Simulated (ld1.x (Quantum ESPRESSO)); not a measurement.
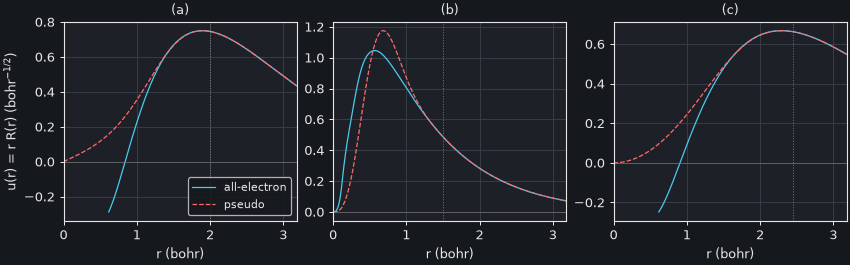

All-electron valence functions (solid) with their pseudo partners (dashed). Dotted lines mark the matching radii. The all-electron curves start outside the innermost oscillations, which aren't drawn.

ld1.x (Quantum ESPRESSO) 7.5, PBE, scalar-relativistic. The levels are (a) -23.03 eV, (b) -30.86 eV, (c) -15.66 eV.

### Which element and which shells are these?

Zinc (Zn), core [Ar], valence 3d10 4s0 4p0 (charge +2): (a) 4s, (b) 3d, (c) 4p.

### Are the pseudo-waves norm-conserving?

Yes. The TM scheme keeps the all-electron norm inside the radius.

The potential isn't sound: its ghost test gives ghost state below the valence levels: s at -281.0 eV.

Timing: the run behind this needed 1.1 s (wall time) on one thread (processor not recorded).
